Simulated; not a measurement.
# H on the Ba(100) surface

H atoms on one face of a Ba(100) slab of five planes, one for each atom of the outermost plane. The atoms were relaxed with PBE. Deeper planes are drawn paler.

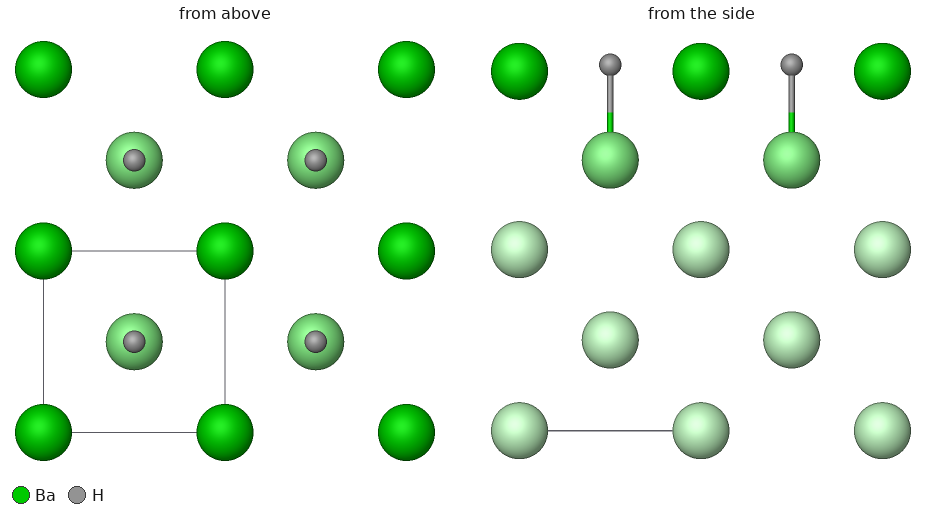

Each H sits on top of one atom, 0.18 Å above the outermost plane of Ba, with H–Ba distances of 2.64 Å. Whether another site would be lower in energy isn't told by this run.

Run time: 41 s on 4 threads of Arm Neoverse V1, shared host (relaxation of atoms, PBE, Ba5H, 6 atoms, k-mesh 6×6×1, cutoff 420 eV).
